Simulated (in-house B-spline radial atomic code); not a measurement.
The Np¹⁶⁺ ion in the configuration [Xe] 4f14 5d9 (open shells shared over both j by 2j + 1). The calculation used an in-house B-spline radial code at this level: Dirac-Hartree-Fock, average of configuration, Fermi nucleus, basis-set limit.

```
Z = 93
electrons = 77.0
configuration = [Xe] 4f14 5d9
hamiltonian = dirac
method = hf
spin_polarised = False
nucleus = fermi
rms_radius = 5.743554869145866
mass_number = 237
atomic_mass = 237.04817164
speed_of_light = 137.035999084
```

Wanted: the large and small radial components of the 5p1/2 spinor.

The spinor has κ = 1: the large component has l = 1 and 3 radial nodes (r = 0.0516, 0.154 and 0.368 bohr), the small one has l = 0. The small component carries 0.12 % of the norm; ⟨r⟩ = 0.671 bohr and the eigenvalue is −565.4 eV.

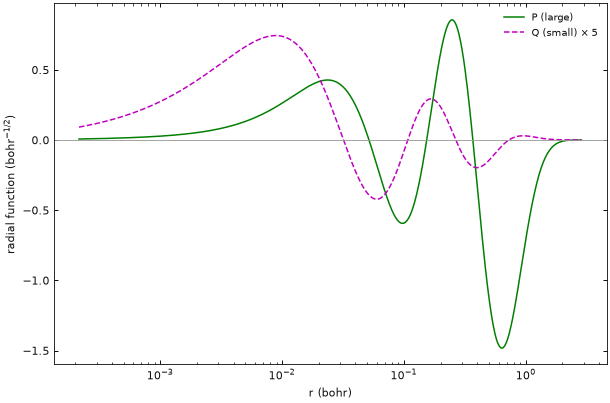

Cost: a run of the calculation behind this took 1.2 s (wall time) on one thread (processor not recorded).
